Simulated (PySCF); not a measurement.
# C₄H₅ClGe: core binding energies at several levels of theory, part 2 of 4

PySCF 2.14.0. Atoms count from 0. The steps go on from the part before.

## Step 5: X-ray photoelectron lines: PBE0, X2C

The job: settings as JSON, then the geometry in Å.

```
{"job": {"kind": "xps", "xc": "PBE0"}, "charge": 0, "multiplicity": 1}
Cl    -5.073064    -3.768312    -2.083103
C     -3.565781    -3.079061    -1.632218
C     -2.455794    -3.792378    -1.357161
C     -1.254805    -3.019147    -0.988663
C     -1.330151    -1.672430    -0.948907
Ge    -3.143297    -1.176899    -1.429375
H     -2.425960    -4.885266    -1.399085
H     -0.333118    -3.564650    -0.756458
H     -0.481405    -1.039961    -0.683778
H     -3.957259    -0.501337    -0.315552
H     -3.288795    -0.392236    -2.741849
```

With the program's defaults for keys left out, this is: delta-SCF UKS PBE0, pcX-2 on the ionised atom, pcseg-1 elsewhere, spin-free X2C.

Standard output:

```text
ground state, core basis on atom 0 (Cl), 168 functions
  cycle   1  E = -2710.41453534  |g| = 3.19e-01
  cycle   2  E = -2710.39822087  |g| = 4.01e-01
  cycle   3  E = -2710.43881247  |g| = 1.06e-01
  cycle   4  E = -2710.44190991  |g| = 3.03e-02
  cycle   5  E = -2710.44212209  |g| = 9.43e-03
  cycle   6  E = -2710.44214709  |g| = 2.19e-03
  cycle   7  E = -2710.44214910  |g| = 5.29e-04
  cycle   8  E = -2710.44214822  |g| = 1.86e-04
  E(ground) = -2710.44487723 Eh
hole in Cl 1s of atom 0
  cycle   1  E = -2605.34317671  |g| = 5.51e+00
  cycle   2  E = -2604.39464269  |g| = 2.45e+00
  cycle   3  E = -2595.91753930  |g| = 3.47e+00
  cycle   4  E = -2606.50553916  |g| = 4.10e-01
  cycle   5  E = -2606.52743995  |g| = 3.85e-01
  cycle   6  E = -2606.59530256  |g| = 5.18e-02
  cycle   7  E = -2606.59703401  |g| = 2.40e-02
  cycle   8  E = -2606.59729550  |g| = 9.89e-03
  cycle   9  E = -2606.59733806  |g| = 3.93e-03
  cycle  10  E = -2606.59734584  |g| = 1.19e-03
  cycle  11  E = -2606.59734672  |g| = 3.97e-04
  E(ion) = -2606.60003619 Eh   <S^2> = 0.7513   hole on atom = 1.000   binding energy = 2825.762 eV
hole in Cl 2p of atom 0
  cycle   1  E = -2702.39380504  |g| = 1.66e+00
  cycle   2  E = -2701.83072162  |g| = 1.48e+00
  cycle   3  E = -2702.43906928  |g| = 8.06e-01
  cycle   4  E = -2702.84682383  |g| = 1.72e-01
  cycle   5  E = -2702.85683281  |g| = 1.08e-01
  cycle   6  E = -2702.86209931  |g| = 3.43e-02
  cycle   7  E = -2702.86270414  |g| = 1.20e-02
  cycle   8  E = -2702.86277028  |g| = 5.38e-03
  cycle   9  E = -2702.86278955  |g| = 1.11e-03
  cycle  10  E = -2702.86278938  |g| = 4.61e-04
  E(ion) = -2702.86549216 Eh   <S^2> = 0.7531   hole on atom = 1.001   binding energy = 206.246 eV
  2p3/2 = 205.543 eV   2p1/2 = 207.195 eV
ground state, core basis on atom 1 (C), 157 functions
  cycle   1  E = -2710.25941110  |g| = 6.09e-02
  cycle   2  E = -2710.25922137  |g| = 3.57e-02
  cycle   3  E = -2710.25924856  |g| = 3.42e-02
  cycle   4  E = -2710.25954388  |g| = 5.73e-03
  cycle   5  E = -2710.25955407  |g| = 5.35e-04
  cycle   6  E = -2710.25955388  |g| = 7.32e-05
  E(ground) = -2710.26250493 Eh
hole in C 1s of atom 1
  cycle   1  E = -2698.97470516  |g| = 1.53e+00
  cycle   2  E = -2697.64016661  |g| = 2.21e+00
  cycle   3  E = -2699.47105835  |g| = 4.44e-01
  cycle   4  E = -2699.52071641  |g| = 3.05e-01
  cycle   5  E = -2699.57114940  |g| = 1.01e-01
  cycle   6  E = -2699.57620128  |g| = 1.91e-02
  cycle   7  E = -2699.57644138  |g| = 8.45e-03
  cycle   8  E = -2699.57653466  |g| = 4.08e-03
  cycle   9  E = -2699.57658232  |g| = 2.72e-03
  cycle  10  E = -2699.57662323  |g| = 2.18e-03
  cycle  11  E = -2699.57663425  |g| = 6.77e-04
  cycle  12  E = -2699.57663625  |g| = 3.46e-04
  E(ion) = -2699.57959514 Eh   <S^2> = 0.8055   hole on atom = 1.000   binding energy = 290.697 eV
ground state, core basis on atom 2 (C), 157 functions
  cycle   1  E = -2710.25700623  |g| = 6.42e-02
  cycle   2  E = -2710.25647549  |g| = 5.41e-02
  cycle   3  E = -2710.25688773  |g| = 3.59e-02
  cycle   4  E = -2710.25722252  |g| = 3.19e-03
  cycle   5  E = -2710.25722581  |g| = 7.53e-04
  cycle   6  E = -2710.25722744  |g| = 1.96e-04
  E(ground) = -2710.26009504 Eh
hole in C 1s of atom 2
  cycle   1  E = -2699.01219893  |g| = 1.52e+00
  cycle   2  E = -2698.09148469  |g| = 1.95e+00
  cycle   3  E = -2699.49430415  |g| = 4.25e-01
  cycle   4  E = -2699.54912381  |g| = 2.86e-01
  cycle   5  E = -2699.59120582  |g| = 7.81e-02
  cycle   6  E = -2699.59405527  |g| = 1.93e-02
  cycle   7  E = -2699.59432373  |g| = 6.08e-03
  cycle   8  E = -2699.59437878  |g| = 3.64e-03
  cycle   9  E = -2699.59440965  |g| = 2.43e-03
  cycle  10  E = -2699.59443492  |g| = 1.96e-03
  cycle  11  E = -2699.59444594  |g| = 6.33e-04
  cycle  12  E = -2699.59444729  |g| = 3.17e-04
  E(ion) = -2699.59738356 Eh   <S^2> = 0.7897   hole on atom = 1.000   binding energy = 290.147 eV
ground state, core basis on atom 3 (C), 157 functions
  cycle   1  E = -2710.25682246  |g| = 5.99e-02
  cycle   2  E = -2710.25679974  |g| = 2.07e-02
  cycle   3  E = -2710.25681310  |g| = 1.89e-02
  cycle   4  E = -2710.25690057  |g| = 2.56e-03
  cycle   5  E = -2710.25689950  |g| = 3.08e-04
  E(ground) = -2710.25993825 Eh
hole in C 1s of atom 3
  cycle   1  E = -2699.00822491  |g| = 1.52e+00
  cycle   2  E = -2698.18201310  |g| = 1.88e+00
  cycle   3  E = -2699.50523323  |g| = 3.79e-01
  cycle   4  E = -2699.54741483  |g| = 2.57e-01
  cycle   5  E = -2699.58338763  |g| = 6.74e-02
  cycle   6  E = -2699.58539252  |g| = 2.29e-02
  cycle   7  E = -2699.58573130  |g| = 7.15e-03
  cycle   8  E = -2699.58584262  |g| = 4.56e-03
  cycle   9  E = -2699.58592100  |g| = 3.45e-03
  cycle  10  E = -2699.58600876  |g| = 2.51e-03
  cycle  11  E = -2699.58603391  |g| = 9.69e-04
  cycle  12  E = -2699.58603687  |g| = 3.87e-04
  E(ion) = -2699.58910909 Eh   <S^2> = 0.8146   hole on atom = 1.000   binding energy = 290.368 eV
ground state, core basis on atom 4 (C), 157 functions
  cycle   1  E = -2710.25710629  |g| = 6.11e-02
  cycle   2  E = -2710.25680983  |g| = 4.03e-02
  cycle   3  E = -2710.25688627  |g| = 3.62e-02
  cycle   4  E = -2710.25723202  |g| = 2.10e-03
  cycle   5  E = -2710.25723089  |g| = 4.41e-04
  E(ground) = -2710.26032785 Eh
hole in C 1s of atom 4
  cycle   1  E = -2699.02396759  |g| = 1.52e+00
  cycle   2  E = -2697.93536821  |g| = 2.00e+00
  cycle   3  E = -2699.50316942  |g| = 4.37e-01
  cycle   4  E = -2699.55646281  |g| = 3.26e-01
  cycle   5  E = -2699.61824509  |g| = 9.53e-02
  cycle   6  E = -2699.62253337  |g| = 2.21e-02
  cycle   7  E = -2699.62279676  |g| = 8.09e-03
  cycle   8  E = -2699.62284814  |g| = 3.63e-03
  cycle   9  E = -2699.62287029  |g| = 2.07e-03
  cycle  10  E = -2699.62288580  |g| = 1.42e-03
  cycle  11  E = -2699.62288719  |g| = 5.05e-04
  cycle  12  E = -2699.62288936  |g| = 1.98e-04
  E(ion) = -2699.62591684 Eh   <S^2> = 0.7855   hole on atom = 1.000   binding energy = 289.377 eV
```

It took 67 s on 1 thread of Arm Neoverse V2, shared host; peak memory 0.65 GiB.

The holes in one table. −ε is the ground-state orbital energy:

```csv
hole,stands for,environment,ΔSCF (eV; 2p as the shell's mean),−ε (eV),⟨S²⟩
Cl1s on Cl0,Cl0,chlorine bonded to C,2825.76,2777.4,0.751
Cl2p on Cl0,Cl0,chlorine bonded to C,206.09,197.8,0.753
C1s on C1,C1,fully substituted alkene carbon bonded to Cl,290.70,280.1,0.805
C1s on C2,C2,alkene CH,290.15,279.0,0.790
C1s on C3,C3,alkene CH,290.37,279.1,0.815
C1s on C4,C4,alkene CH,289.38,278.7,0.786
```

With the spin-orbit splitting: Cl0 2p3/2 205.54, 2p1/2 207.20 eV. The table gives each 2p level as the mean over the whole 2p shell (two parts 2p3/2, one part 2p1/2), which differs a little from the single hole in the log.

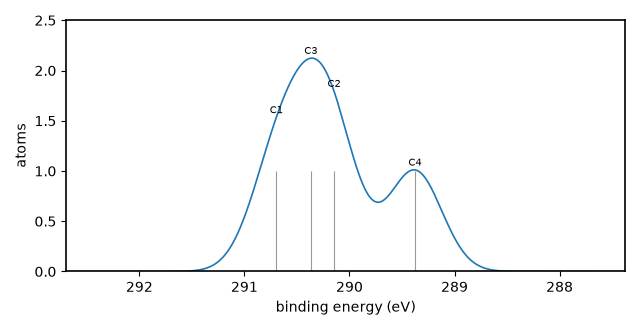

The C1s photoelectron lines, weighted by the number of atoms. Lines are broadened to a width of 0.60 eV (Gaussian).

## Step 6: Core-electron binding energies: PBE, X2C

The job, as its differences from that of step 5:

```diff
@@ -1,2 +1,2 @@
-{"job": {"kind": "xps", "xc": "PBE0"}, "charge": 0, "multiplicity": 1}
+{"job": {"kind": "xps", "xc": "PBE"}, "charge": 0, "multiplicity": 1}
 Cl    -5.073064    -3.768312    -2.083103
```

With the program's defaults for keys left out, this is: delta-SCF UKS PBE, pcX-2 on the ionised atom, pcseg-1 elsewhere, spin-free X2C.

Standard output:

```text
ground state, core basis on atom 0 (Cl), 168 functions
  cycle   1  E = -2710.30186104  |g| = 4.43e-01
  cycle   2  E = -2710.17734677  |g| = 7.58e-01
  cycle   3  E = -2710.33591408  |g| = 2.46e-01
  cycle   4  E = -2710.35462942  |g| = 6.34e-02
  cycle   5  E = -2710.35550033  |g| = 3.39e-02
  cycle   6  E = -2710.35578303  |g| = 7.73e-03
  cycle   7  E = -2710.35579053  |g| = 5.32e-03
  cycle   8  E = -2710.35580083  |g| = 1.09e-03
  cycle   9  E = -2710.35579756  |g| = 2.69e-04
  E(ground) = -2710.35958007 Eh
hole in Cl 1s of atom 0
  cycle   1  E = -2605.30092311  |g| = 5.56e+00
  cycle   2  E = -2603.68774810  |g| = 2.88e+00
  cycle   3  E = -2588.21740291  |g| = 4.10e+00
  cycle   4  E = -2606.48527553  |g| = 3.93e-01
  cycle   5  E = -2606.40248756  |g| = 5.56e-01
  cycle   6  E = -2606.55880659  |g| = 1.06e-01
  cycle   7  E = -2606.55909517  |g| = 1.05e-01
  cycle   8  E = -2606.56466969  |g| = 2.67e-02
  cycle   9  E = -2606.56513588  |g| = 4.58e-03
  cycle  10  E = -2606.56515019  |g| = 1.01e-03
  cycle  11  E = -2606.56514907  |g| = 3.66e-04
  E(ion) = -2606.56888327 Eh   <S^2> = 0.7510   hole on atom = 1.000   binding energy = 2824.289 eV
hole in Cl 2p of atom 0
  cycle   1  E = -2702.31859074  |g| = 1.67e+00
  cycle   2  E = -2700.31911717  |g| = 2.08e+00
  cycle   3  E = -2701.32484173  |g| = 1.47e+00
  cycle   4  E = -2702.73399137  |g| = 3.08e-01
  cycle   5  E = -2702.69955640  |g| = 4.02e-01
  cycle   6  E = -2702.78116052  |g| = 1.35e-01
  cycle   7  E = -2702.79087434  |g| = 3.65e-02
  cycle   8  E = -2702.79152251  |g| = 9.91e-03
  cycle   9  E = -2702.79158529  |g| = 2.24e-03
  cycle  10  E = -2702.79158753  |g| = 4.73e-04
  E(ion) = -2702.79533659 Eh   <S^2> = 0.7517   hole on atom = 1.001   binding energy = 205.834 eV
  2p3/2 = 205.089 eV   2p1/2 = 206.760 eV
ground state, core basis on atom 1 (C), 157 functions
  cycle   1  E = -2710.17013865  |g| = 7.47e-02
  cycle   2  E = -2710.16926135  |g| = 6.17e-02
  cycle   3  E = -2710.16858092  |g| = 7.86e-02
  cycle   4  E = -2710.17019808  |g| = 1.76e-02
  cycle   5  E = -2710.17029472  |g| = 1.63e-03
  cycle   6  E = -2710.17029390  |g| = 7.51e-04
  cycle   7  E = -2710.17029361  |g| = 2.34e-04
  E(ground) = -2710.17433724 Eh
hole in C 1s of atom 1
  cycle   1  E = -2698.90228817  |g| = 1.54e+00
  cycle   2  E = -2696.36847195  |g| = 2.74e+00
  cycle   3  E = -2699.27919668  |g| = 6.26e-01
  cycle   4  E = -2699.20503542  |g| = 6.73e-01
  cycle   5  E = -2699.48237946  |g| = 1.91e-01
  cycle   6  E = -2699.50073721  |g| = 6.15e-02
  cycle   7  E = -2699.50221041  |g| = 3.78e-02
  cycle   8  E = -2699.50295375  |g| = 5.06e-03
  cycle   9  E = -2699.50296873  |g| = 1.97e-03
  cycle  10  E = -2699.50297133  |g| = 1.52e-03
  cycle  11  E = -2699.50297319  |g| = 7.75e-04
  cycle  12  E = -2699.50297447  |g| = 1.96e-04
  E(ion) = -2699.50703632 Eh   <S^2> = 0.7815   hole on atom = 1.000   binding energy = 290.272 eV
ground state, core basis on atom 2 (C), 157 functions
  cycle   1  E = -2710.16833206  |g| = 7.96e-02
  cycle   2  E = -2710.16606207  |g| = 9.74e-02
  cycle   3  E = -2710.16717059  |g| = 7.14e-02
  cycle   4  E = -2710.16856243  |g| = 1.63e-02
  cycle   5  E = -2710.16863820  |g| = 4.07e-03
  cycle   6  E = -2710.16864197  |g| = 7.47e-04
  cycle   7  E = -2710.16864236  |g| = 2.38e-04
  E(ground) = -2710.17255567 Eh
hole in C 1s of atom 2
  cycle   1  E = -2698.93997372  |g| = 1.54e+00
  cycle   2  E = -2696.95739736  |g| = 2.49e+00
  cycle   3  E = -2699.27165547  |g| = 6.45e-01
  cycle   4  E = -2699.28194142  |g| = 6.57e-01
  cycle   5  E = -2699.49865766  |g| = 1.97e-01
  cycle   6  E = -2699.51895465  |g| = 7.20e-02
  cycle   7  E = -2699.52256344  |g| = 1.54e-02
  cycle   8  E = -2699.52268394  |g| = 4.81e-03
  cycle   9  E = -2699.52270095  |g| = 1.99e-03
  cycle  10  E = -2699.52270056  |g| = 1.24e-03
  cycle  11  E = -2699.52270309  |g| = 4.99e-04
  E(ion) = -2699.52670870 Eh   <S^2> = 0.7722   hole on atom = 1.000   binding energy = 289.688 eV
ground state, core basis on atom 3 (C), 157 functions
  cycle   1  E = -2710.16823677  |g| = 7.43e-02
  cycle   2  E = -2710.16797369  |g| = 3.77e-02
  cycle   3  E = -2710.16756397  |g| = 5.39e-02
  cycle   4  E = -2710.16825385  |g| = 1.68e-02
  cycle   5  E = -2710.16833360  |g| = 1.71e-03
  cycle   6  E = -2710.16833173  |g| = 7.08e-04
  cycle   7  E = -2710.16833481  |g| = 8.22e-05
  E(ground) = -2710.17247326 Eh
hole in C 1s of atom 3
  cycle   1  E = -2698.93584837  |g| = 1.53e+00
  cycle   2  E = -2695.66747670  |g| = 2.66e+00
  cycle   3  E = -2698.80226325  |g| = 9.84e-01
  cycle   4  E = -2699.24644958  |g| = 6.82e-01
  cycle   5  E = -2699.44865853  |g| = 3.37e-01
  cycle   6  E = -2699.50266510  |g| = 1.43e-01
  cycle   7  E = -2699.51369089  |g| = 3.87e-02
  cycle   8  E = -2699.51427379  |g| = 2.19e-02
  cycle   9  E = -2699.51453491  |g| = 4.47e-03
  cycle  10  E = -2699.51455037  |g| = 1.70e-03
  cycle  11  E = -2699.51455571  |g| = 8.01e-04
  cycle  12  E = -2699.51455954  |g| = 3.67e-04
  E(ion) = -2699.51873459 Eh   <S^2> = 0.7777   hole on atom = 1.000   binding energy = 289.903 eV
ground state, core basis on atom 4 (C), 157 functions
  cycle   1  E = -2710.16830996  |g| = 7.57e-02
  cycle   2  E = -2710.16693459  |g| = 7.47e-02
  cycle   3  E = -2710.16681651  |g| = 7.66e-02
  cycle   4  E = -2710.16845113  |g| = 1.34e-02
  cycle   5  E = -2710.16849990  |g| = 1.86e-03
  cycle   6  E = -2710.16849931  |g| = 7.78e-04
  cycle   7  E = -2710.16850157  |g| = 1.58e-04
  E(ground) = -2710.17274798 Eh
hole in C 1s of atom 4
  cycle   1  E = -2698.95045311  |g| = 1.53e+00
  cycle   2  E = -2696.66612719  |g| = 2.51e+00
  cycle   3  E = -2699.28373490  |g| = 6.16e-01
  cycle   4  E = -2699.20379034  |g| = 7.12e-01
  cycle   5  E = -2699.54260236  |g| = 1.13e-01
  cycle   6  E = -2699.54609393  |g| = 7.89e-02
  cycle   7  E = -2699.54930023  |g| = 1.90e-02
  cycle   8  E = -2699.54948807  |g| = 7.43e-03
  cycle   9  E = -2699.54952134  |g| = 2.09e-03
  cycle  10  E = -2699.54952423  |g| = 9.95e-04
  cycle  11  E = -2699.54952404  |g| = 4.80e-04
  E(ion) = -2699.55366525 Eh   <S^2> = 0.7729   hole on atom = 1.000   binding energy = 288.960 eV
```

It took 27 s on 1 thread of Arm Neoverse V2, shared host; peak memory 0.52 GiB.

The holes in one table. −ε is the ground-state orbital energy:

```csv
hole,stands for,environment,ΔSCF (eV; 2p as the shell's mean),−ε (eV),⟨S²⟩
Cl1s on Cl0,Cl0,chlorine bonded to C,2824.29,2748.8,0.751
Cl2p on Cl0,Cl0,chlorine bonded to C,205.65,190.5,0.752
C1s on C1,C1,fully substituted alkene carbon bonded to Cl,290.27,270.7,0.781
C1s on C2,C2,alkene CH,289.69,269.7,0.772
C1s on C3,C3,alkene CH,289.90,269.8,0.778
C1s on C4,C4,alkene CH,288.96,269.4,0.773
```

With the spin-orbit splitting: Cl0 2p3/2 205.09, 2p1/2 206.76 eV. The table gives each 2p level as the mean over the whole 2p shell (two parts 2p3/2, one part 2p1/2), which differs a little from the single hole in the log.

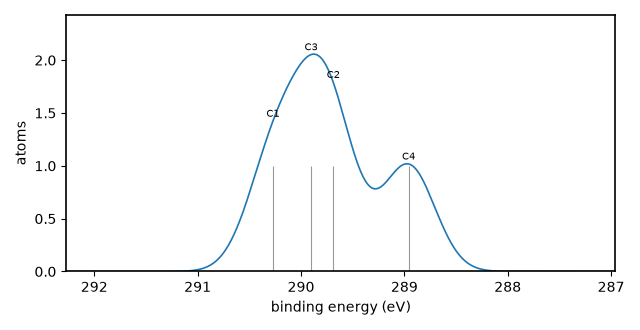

The C1s photoelectron lines, weighted by the number of atoms. Lines are broadened to a width of 0.60 eV (Gaussian).

[end of part 2 of 4]
